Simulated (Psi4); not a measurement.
# TlF (SMILES [F][Tl]), step by step, part 2 of 2

Psi4 1.11.

### Step 4. The doublet cation: a structure relaxation at U-r2SCAN-3c/def2-mTZVPP (density fitting, core potential) (run 3)

The input, job.in:

```
memory 1600 MB

molecule {
  1 2
  F      0.00000000     0.00000000    -0.06433762
  Tl     0.00000000     0.00000000     3.94498092
  units au
  symmetry c1
}

set globals {
  reference uks
}

energy_value = opt('r2scan-3c')
print_variables()
```

Run with:

```sh
$ psi4 -n 1 job.in job.out
```

job.out:

```text
Psi4 1.11 release

gradient() will perform analytic gradient computation.

   => Loading Basis Set <=

    Name: DEF2-MTZVPP
    Role: ORBITAL
    Keyword: BASIS

    !!!  WARNING: ECP capability is in beta. Please check occupations closely.  !!!

   => R2SCAN3C: Empirical Dispersion <=

        a1 =       0.420000
        a2 =       5.650000
       alp =      16.000000
        s6 =       1.000000
        s8 =       0.000000
        s9 =       2.000000
        ga =       2.000000
        gc =       1.000000
        wf =       6.000000

         ---------------------------------------------------------
                                   SCF
                              UKS Reference
                        1 Threads,   1525 MiB Core
         ---------------------------------------------------------

  ==> Geometry <==

    Molecular point group: c1
    Full point group: C_inf_v

    Geometry (in Bohr), charge = 1, multiplicity = 2:

       Center              X                  Y                   Z               Mass
    ------------   -----------------  -----------------  -----------------  -----------------
         F            0.000000000000     0.000000000000    -3.669229745733    18.998403162730
         TL           0.000000000000     0.000000000000     0.340088794267   204.974427800000

  Running in c1 symmetry.

  Rotational constants: A = ************  B =      0.21539  C =      0.21539 [cm^-1]
  Rotational constants: A = ************  B =   6457.32085  C =   6457.32085 [MHz]
  Nuclear repulsion =   47.140180585401929

  Charge       = 1
  Multiplicity = 2
  Electrons    = 29
  Nalpha       = 15
  Nbeta        = 14

  ==> Algorithm <==

  SCF Algorithm Type is DF.
  DIIS enabled.
  MOM disabled.
  Fractional occupation disabled.
  Guess Type is SAD.
  Energy threshold   = 1.00e-08
  Density threshold  = 1.00e-08
  Integral threshold = 1.00e-12

  ==> Primary Basis <==

  Basis Set: DEF2-MTZVPP
    Blend: DEF2-MTZVPP
    Number of shells: 24
    Number of basis functions: 60
    Number of Cartesian functions: 65
    Spherical Harmonics?: true
    Max angular momentum: 2

  Core potential: DEF2-MTZVPP
    Number of shells: 4
    Number of ECP primitives: 26
    Number of ECP core electrons: 60
    Max angular momentum: 3

  ==> DFT Potential <==

   => LibXC <=

    Version 7.1.2

   => Composite Functional: R2SCAN3C <=

    Deriv               =              1
    GGA                 =           TRUE
    Meta                =           TRUE

    Exchange Hybrid     =          FALSE
    MP2 Hybrid          =          FALSE

   => Exchange Functionals <=

    1.0000   XC_MGGA_X_R2SCAN

   => Correlation Functionals <=

    1.0000   XC_MGGA_C_R2SCAN

   => LibXC Density Thresholds  <==

    XC_MGGA_C_R2SCAN:  1.00E-15
    XC_MGGA_X_R2SCAN:  1.00E-11

   => Molecular Quadrature <=

    Radial Scheme          =       TREUTLER
    Pruning Scheme         =           NONE
    Nuclear Scheme         =       TREUTLER

    Blocking Scheme        =         OCTREE
    BS radius alpha        =              1
    Pruning alpha          =              1
    Radial Points          =             75
    Spherical Points       =            302
    Total Points           =          42866
    Total Blocks           =            407
    Max Points             =            255
    Max Functions          =             59
    Weights Tolerance      =       1.00E-15

   => Loading Basis Set <=

    Name: (DEF2-MTZVPP AUX)
    Role: JKFIT
    Keyword: DF_BASIS_SCF

  ==> Integral Setup <==

  DFHelper Memory: AOs need 0.011 GiB; user supplied 0.959 GiB.
  SCF_SUBTYPE=INCORE selected. In-core MEM_DF algorithm will be used.
  Using in-core AOs.

  ==> MemDFJK: Density-Fitted J/K Matrices <==

    J tasked:                   Yes
    K tasked:                    No
    wK tasked:                   No
    Memory [MiB]:               982
    Algorithm:                 Core
    Schwarz Cutoff:           1E-12
    Mask sparsity (%):       0.6667
    Fitting Condition:        1E-10

   => Auxiliary Basis Set <=

  Basis Set: (DEF2-MTZVPP AUX)
    Blend: DEF2-UNIVERSAL-JKFIT
    Number of shells: 78
    Number of basis functions: 328
    Number of Cartesian functions: 454
    Spherical Harmonics?: true
    Max angular momentum: 6

  Cached 100.0% of DFT collocation blocks in 0.158 [GiB].

  Minimum eigenvalue in the overlap matrix is 8.8495575616E-03.
  Reciprocal condition number of the overlap matrix is 2.2860742466E-03.
    Using symmetric orthogonalization.

  ==> Pre-Iterations <==

  SCF Guess: Superposition of Atomic Densities via on-the-fly atomic UHF (no occupation information).

   -------------------------
    Irrep   Nso     Nmo
   -------------------------
     A         60      60
   -------------------------
    Total      60      60
   -------------------------

  ==> Iterations <==

                           Total Energy        Delta E     RMS |[F,P]|

   @DF-UKS iter SAD:  -271.29482885797114   -2.71295e+02   0.00000e+00
[... 2 lines left out ...]
   @DF-UKS iter   3:  -272.09033245033663   -4.33149e-01   3.89417e-03 ADIIS/DIIS
[... 2 lines left out ...]
   @DF-UKS iter   6:  -272.11468056425872   -2.77314e-04   1.24526e-04 ADIIS/DIIS
[... 2 lines left out ...]
   @DF-UKS iter   9:  -272.11471399583849   -2.98152e-08   1.32196e-06 DIIS
[... 2 lines left out ...]
   @DF-UKS iter  12:  -272.11471399889092   -5.68434e-12   1.24050e-08 DIIS
[... 10 lines left out ...]
   @Spin Contamination Metric:   1.003647676E-02
[... 2 lines left out ...]
   @S   Expected:                5.000000000E-01
[... 45 lines left out ...]
  @DF-UKS Final Energy:  -272.11471399889382
[... 5 lines left out ...]
    Two-Electron Energy =                 233.2180825629488368
[... 2 lines left out ...]
    VV10 Nonlocal Energy =                  0.0000000000000000
[... 25 lines left out ...]
 Dipole Y            :          0.0000001            0.0000000            0.0000001
[... 111 lines left out ...]
	                                 ==> Convergence Check <==
[... 8 lines left out ...]
	  Convergence Criteria     1.00e-06 *    3.00e-04 *             o    1.20e-03 *             o~
[... 124 lines left out ...]
                           Total Energy        Delta E     RMS |[F,P]|
[... 3 lines left out ...]
   @DF-UKS iter   2:  -272.11470087292173    2.56627e-05   1.43016e-04 ADIIS/DIIS
[... 2 lines left out ...]
   @DF-UKS iter   5:  -272.11473047604727   -1.57459e-08   5.87187e-07 DIIS
[... 2 lines left out ...]
   @DF-UKS iter   8:  -272.11473047657938   -8.29914e-12   1.98716e-08 DIIS
[... 10 lines left out ...]
   @Spin Contamination Metric:   9.997133609E-03
[... 2 lines left out ...]
   @S   Expected:                5.000000000E-01
[... 9 lines left out ...]
  @DF-UKS Final Energy:  -272.11473047658001
[... 5 lines left out ...]
    Two-Electron Energy =                 233.3636284977301045
[... 2 lines left out ...]
    VV10 Nonlocal Energy =                  0.0000000000000000
[... 25 lines left out ...]
 Dipole Y            :          0.0000000            0.0000000            0.0000000
[... 74 lines left out ...]
	                                 ==> Convergence Check <==
[... 8 lines left out ...]
	  Convergence Criteria     1.00e-06 *    3.00e-04 *             o    1.20e-03 *             o
[... 82 lines left out ...]
   @DF-UKS iter   0:  -272.11536212983930   -2.72115e+02   1.36791e-04
[... 2 lines left out ...]
   @DF-UKS iter   3:  -272.11473570416143   -1.78551e-05   9.61815e-06 DIIS
[... 2 lines left out ...]
   @DF-UKS iter   6:  -272.11473586819693   -2.96041e-10   1.17103e-07 DIIS
[... 2 lines left out ...]
   @DF-UKS iter   9:  -272.11473586822200   -3.97904e-13   1.28006e-09 DIIS
[... 10 lines left out ...]
   @S^2 Expected:                7.500000000E-01
[... 2 lines left out ...]
   @S   Observed:                5.000000000E-01
[... 48 lines left out ...]
    Nuclear Repulsion Energy =             47.4105428586874709
[... 2 lines left out ...]
    DFT Exchange-Correlation Energy =     -25.2040245463225787
[... 2 lines left out ...]
    Total Energy =                       -272.1147358682219988
[... 18 lines left out ...]
 ------------------------------------------------------------------------------------
     Multipole            Electronic (a.u.)      Nuclear  (a.u.)        Total (a.u.)
 ------------------------------------------------------------------------------------

 L = 1.  Multiply by 2.5417464519 to convert [e a0] to [Debye]
 Dipole X            :          0.0000000            0.0000000            0.0000000
 Dipole Y            :          0.0000000            0.0000000            0.0000000
 Dipole Z            :         26.5907650          -25.7336135            0.8571515
 Magnitude           :                                                    0.8571515

 ------------------------------------------------------------------------------------

	total time  =          2 seconds =       0.03 minutes

         ------------------------------------------------------------
                                   SCF GRAD
         ------------------------------------------------------------

  ==> Geometry <==

    Molecular point group: c1
    Full point group: C_inf_v

    Geometry (in Bohr), charge = 1, multiplicity = 2:

       Center              X                  Y                   Z               Mass
    ------------   -----------------  -----------------  -----------------  -----------------
         F            0.000000000000     0.000000000000    -3.648305680421    18.998403162730
         TL           0.000000000000     0.000000000000     0.338149411717   204.974427800000

  Nuclear repulsion =   47.410542858687471

   => Molecular Quadrature <=

    Radial Scheme          =       TREUTLER
    Pruning Scheme         =           NONE
    Nuclear Scheme         =       TREUTLER

    Blocking Scheme        =         OCTREE
    BS radius alpha        =              1
    Pruning alpha          =              1
    Radial Points          =             75
    Spherical Points       =            302
    Total Points           =          42866
    Total Blocks           =            408
    Max Points             =            256
    Max Functions          =             59
    Weights Tolerance      =       1.00E-15

  -Total Gradient:
     Atom            X                  Y                   Z
    ------   -----------------  -----------------  -----------------
       1       -0.000000000023    -0.000000000000    -0.000167327848
       2        0.000000000019     0.000000000000    -0.000239973021

	total time  =          1 seconds =       0.02 minutes

    			-----------------------------------------

    			 OPTKING 3.0: for geometry optimizations

    			        with contributions from

    			-----------------------------------------

	                            ===> Fragment 1 <==

	 Z (Atomic Numbers)          Masses                          Geom
	       9.000000            18.998403          0.00000000  0.00000000 -3.64830568
	      81.000000            204.974428         0.00000000  0.00000000  0.33814941

	 - Coordinate -           - BOHR/RAD -       - ANG/DEG -
	 R(1,2)           =         3.986455           2.109541

	        --- Internal Coordinate Step in ANG or DEG, aJ/ANG or AJ/DEG ---
	-------------------------------------------------------------------------------
	           Coordinate      Previous         Force          Change          New
	           ----------      --------        ------          ------        ------
	               R(1,2)       2.10954        0.00030        0.00029       2.10984
	-------------------------------------------------------------------------------

	                                 ==> Convergence Check <==

	Measures of convergence in internal coordinates in au.

	Criteria marked as inactive (o), active & met (*), and active & unmet ( ).

	----------------------------------------------------------------------------------------------
	   Step    Total Energy     Delta E     Max Force     RMS Force      Max Disp      RMS Disp
	----------------------------------------------------------------------------------------------
	  Convergence Criteria     1.00e-06 *    3.00e-04 *             o    1.20e-03 *             o
	----------------------------------------------------------------------------------------------
	     3    -272.11473587   -5.39e-06      3.63e-05 *    3.63e-05 o    5.57e-04 *    5.57e-04 o  ~
	----------------------------------------------------------------------------------------------

Next Geometry in Ang
	Fragment 1 (Ang)

	    F   0.0000000000   0.0000000000  -1.9307477079
	   Tl   0.0000000000   0.0000000000   0.1790884468

    Final optimized geometry and variables:
    Molecular point group: c1
    Full point group: C_inf_v

    Geometry (in Bohr), charge = 1, multiplicity = 2:

    F            0.000000000000     0.000000000000    -3.648305680421
    TL           0.000000000000     0.000000000000     0.338149411717

  Variable Map:
  ----------------------------------------------------------------------------
  "CURRENT ENERGY"                        =>    -272.114735868222
  "CURRENT REFERENCE ENERGY"              =>    -272.114735868222
  "DD SOLVATION ENERGY"                   =>       0.000000000000
  "DFT FUNCTIONAL TOTAL ENERGY"           =>    -272.115587799249
  "DFT TOTAL ENERGY"                      =>    -272.114735868222
  "DFT VV10 ENERGY"                       =>       0.000000000000
  "DFT XC ENERGY"                         =>     -25.204024546323
  "DISPERSION CORRECTION ENERGY"          =>      -0.000141880773
  "GRID ELECTRONS ALPHA"                  =>      15.000025752775
  "GRID ELECTRONS BETA"                   =>      14.000024717846
  "GRID ELECTRONS TOTAL"                  =>      29.000050470622
  "NUCLEAR REPULSION ENERGY"              =>      47.410542858687
  "ONE-ELECTRON ENERGY"                   =>    -527.798824564949
  "OPTIMIZATION ITERATIONS"               =>       3.000000000000
  "PCM POLARIZATION ENERGY"               =>       0.000000000000
  "PE ENERGY"                             =>       0.000000000000
  "R2SCAN3C DISPERSION CORRECTION ENERGY" =>      -0.000141880773
  "SCF ITERATION ENERGY"                  =>    -272.114735868222
  "SCF ITERATIONS"                        =>       9.000000000000
  "SCF TOTAL ENERGY"                      =>    -272.114735868222
  "TWO-ELECTRON ENERGY"                   =>     233.476718453335
  "XC GRID RADIAL POINTS"                 =>      75.000000000000
  "XC GRID SPHERICAL POINTS"              =>     302.000000000000
  "XC GRID TOTAL POINTS"                  =>   42866.000000000000

  Array Variable Map:
  ----------------------------------------------------------------------------
  "-D GRADIENT"                           =>       0.000000000000 ... -0.000782130915 2 by 3
  "CURRENT DIPOLE"                        =>       0.000000000127 ... 0.857151489662 1 by 3
  "CURRENT GRADIENT"                      =>      -0.000000000023 ... -0.000239973021 2 by 3
  "DFT TOTAL GRADIENT"                    =>      -0.000000000023 ... -0.000239973021 2 by 3
  "DISPERSION CORRECTION GRADIENT"        =>       0.000000000000 ... 0.000002038152 2 by 3
  "R2SCAN3C DISPERSION CORRECTION GRADIENT" =>       0.000000000000 ... 0.000002038152 2 by 3
  "SCF DIPOLE"                            =>       0.000000000127 ... 0.857151489662 1 by 3
  "SCF TOTAL ENERGIES"                    =>    -272.115362129839 ... -272.114735868222 1 by 10
  "SCF TOTAL GRADIENT"                    =>      -0.000000000023 ... -0.000239973021 2 by 3

    Psi4 run time: 0:00:13.95

[set-up sections that repeat, and orbital energies of the middle runs, are left out above]
```

The script printed:

```text
Optimizer: Optimization complete!
```

Wall time 15 s (1 thread of AMD EPYC 9R45 (Zen 5), shared host); peak memory 0.41 GiB.

The path in brief:

```csv
step,energy from the first frame kept (eV),largest force (eV/Å)
0,0.0000,0.0837
1,-0.0004,0.0425
2,-0.0006,0.0123
```

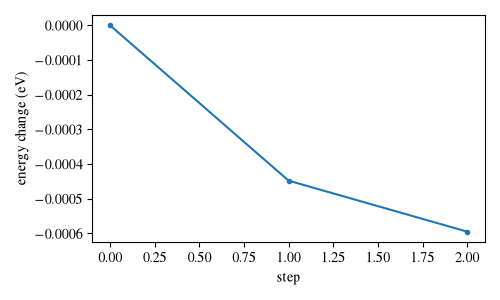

Energy along the run.

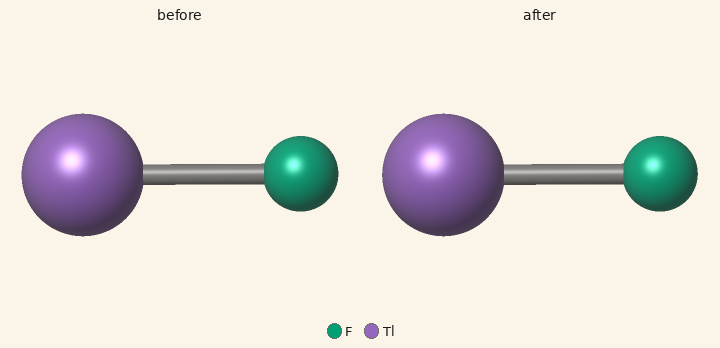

Before and after, at one scale.

After the run. Bond lengths: F1–Tl2 2.110 Å.

### Step 5. The energy at r2SCAN-3c/def2-mTZVPP (density fitting, core potential) (run 4)

The input, calc.in:

```
memory 1600 mb

molecule geom {
  0 1
  F      0.000000     0.000000    -0.022973
  Tl     0.000000     0.000000     2.086568
  units angstrom
  symmetry c1
}


energy_value = energy('r2scan-3c')
```

Run with:

```sh
$ psi4 calc.in calc.out -n 1
```

calc.out, cut to the lines that bear on the results:

```text
[...]
    !!!  WARNING: ECP capability is in beta. Please check occupations closely.  !!!
[...]
  Running in c1 symmetry.
[...]
  Nuclear repulsion =   47.410547041574446
[...]
  Multiplicity = 1
[...]
  Nalpha       = 15
  Nbeta        = 15
[...]
    Number of basis functions: 60
[...]
   @DF-RKS iter   1:  -272.28414854731403   -9.78423e-01   1.22667e-02 ADIIS/DIIS
[...]
   @DF-RKS iter   9:  -272.49485336839064   -1.10831e-08   3.13234e-07 DIIS
[...]
    Orbital Energies [Eh]
    ---------------------
    Doubly Occupied:
       1A    -24.364592     2A     -4.951442     3A     -2.935801
       4A     -2.935801     5A     -2.925850     6A     -1.000400
       7A     -0.605824     8A     -0.605824     9A     -0.597154
      10A     -0.597154    11A     -0.593851    12A     -0.380228
      13A     -0.269129    14A     -0.269129    15A     -0.251966
[...]
  @DF-RKS Final Energy:  -272.49485336839064
   => Energetics <=
    Nuclear Repulsion Energy =             47.4105470415744463
    One-Electron Energy =                -537.0541250796698023
    Two-Electron Energy =                 242.6531495492215811
    DFT Exchange-Correlation Energy =     -25.5052689445641931
    Empirical Dispersion Energy =           0.0008440650472916
    VV10 Nonlocal Energy =                  0.0000000000000000
    Total Energy =                       -272.4948533683906362
[...]
 Multipole Moments:
 ------------------------------------------------------------------------------------
     Multipole            Electronic (a.u.)      Nuclear  (a.u.)        Total (a.u.)
 ------------------------------------------------------------------------------------
 L = 1.  Multiply by 2.5417464519 to convert [e a0] to [Debye]
 Dipole X            :          0.0000026            0.0000000            0.0000026
 Dipole Y            :          0.0000013            0.0000000            0.0000013
 Dipole Z            :         27.2812683          -25.7336112            1.5476571
 Magnitude           :                                                    1.5476571
[...]
```

Run time: 5.1 s. Hardware: 1 thread of AMD EPYC 9R45 (Zen 5), shared host; peak memory 0.38 GiB.

### Step 6. Outcome

This closing draws on all 2 parts.

| quantity | value |
| --- | --- |
| run 1, r2SCAN-3c/def2-mTZVPP: total energy at the end | -272.49488 Eh |
| run 1, r2SCAN-3c/def2-mTZVPP: dipole moment | 4.02 D |
| run 1, r2SCAN-3c/def2-mTZVPP: HOMO energy | -6.85 eV |
| run 1, r2SCAN-3c/def2-mTZVPP: LUMO energy | -1.90 eV |
| run 1, r2SCAN-3c/def2-mTZVPP: HOMO–LUMO gap | 4.95 eV |
| run 1, r2SCAN-3c/def2-mTZVPP: bond length | 2.122 Å |
| doublet cation, run 2: total energy | -272.11471 Eh |
| doublet cation, run 2: HOMO energy (highest over α and β) | -15.88 eV |
| doublet cation, run 2: LUMO energy (lowest over α and β) | -13.81 eV |
| doublet cation, run 2: ⟨S²⟩ | 0.760 |
| doublet cation, run 3: total energy at the end | -272.11474 Eh |
| doublet cation, run 3: HOMO energy (highest over α and β) | -15.90 eV |
| doublet cation, run 3: LUMO energy (lowest over α and β) | -13.80 eV |
| doublet cation, run 3: bond length | 2.110 Å |
| doublet cation, run 3: ⟨S²⟩ | 0.760 |
| run 4, r2SCAN-3c/def2-mTZVPP: total energy | -272.49485 Eh |
| run 4, r2SCAN-3c/def2-mTZVPP: dipole moment | 3.93 D |
| run 4, r2SCAN-3c/def2-mTZVPP: HOMO energy | -6.86 eV |
| run 4, r2SCAN-3c/def2-mTZVPP: LUMO energy | -1.88 eV |
| run 4, r2SCAN-3c/def2-mTZVPP: HOMO–LUMO gap | 4.97 eV |
| adiabatic ionisation energy (to the doublet cation, no zero-point term) | 10.344 eV |

The adiabatic ionisation energy (to the doublet cation, no zero-point term) is 10.34 eV (998 kJ/mol). The optimisation (run 1, r2SCAN-3c/def2-mTZVPP) took 4 steps and changed the energy by -0.009 eV. At r2SCAN-3c/def2-mTZVPP: Experiment gives 2.084 Å for the bond length (Huber and Herzberg, Constants of Diatomic Molecules), so the computed value is 0.037 Å (1.8 %) too high. The optimisation (doublet cation, run 3) took 3 steps and changed the energy by -0.001 eV.
